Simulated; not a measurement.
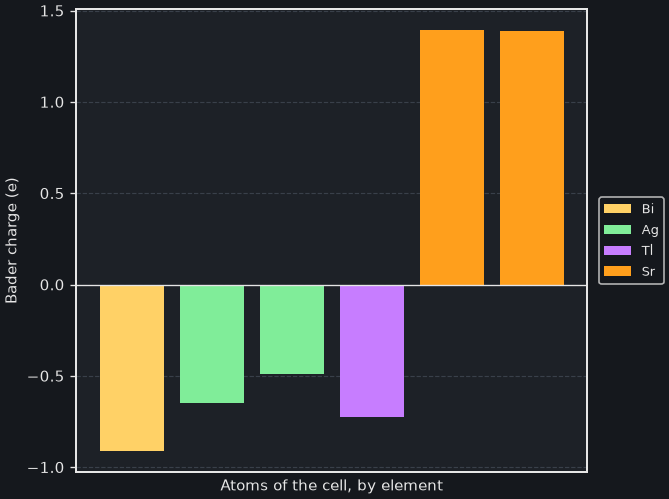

Bader charges of the atoms (positive: electrons lost).

Calculation on Sr₂TlAg₂Bi (defect cell), 6 atoms in the cell.

Level of theory: DFT with r2SCAN, PAW plane waves, no spin polarisation, 4×4×2 k mesh.

Question: What are the charges by element?

Answer: The Bader charges are Sr +1.39 e, Ag from −0.65 to −0.49 e, Tl −0.73 e and Bi −0.91 e. Summed over the cell, Sr gives up most (2.8 e) and Ag takes most (1.1 e).

The atoms aren't at rest in this cell (largest force 2.0 eV/Å), so the relaxed material can differ. Spin-orbit coupling is left out, which matters for Bi and Tl.

Cost: the run behind this (6 atoms in its input) took 82 s of wall time on 2 threads (processor not recorded). The program was a development build.
